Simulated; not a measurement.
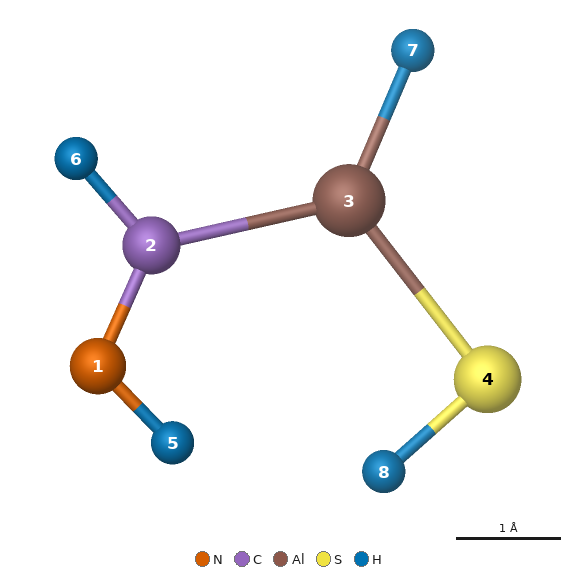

Orthographic view with a scale bar. The computed structure is the end point of a PBE-D4/def2-SVP optimisation. No frequency run is at hand to confirm it as a minimum.

Give an XYZ file in the frame of the picture: x to the right, y up, z towards the viewer, origin at the mean of the atomic positions.

```xyz
8
CH4AlNS
N   -1.63  -0.74   0.35
C   -1.11   0.43   0.20
Al   0.80   0.86  -0.20
S    2.14  -0.87  -0.38
H   -0.91  -1.49   0.24
H   -1.84   1.27   0.32
H    1.42   2.32  -0.39
H    1.14  -1.77  -0.14
```

Timing: the calculation behind this (8 atoms in its input) took 15 s on 2 threads of Arm Neoverse V2. The host was shared with other jobs. The program was a development build.
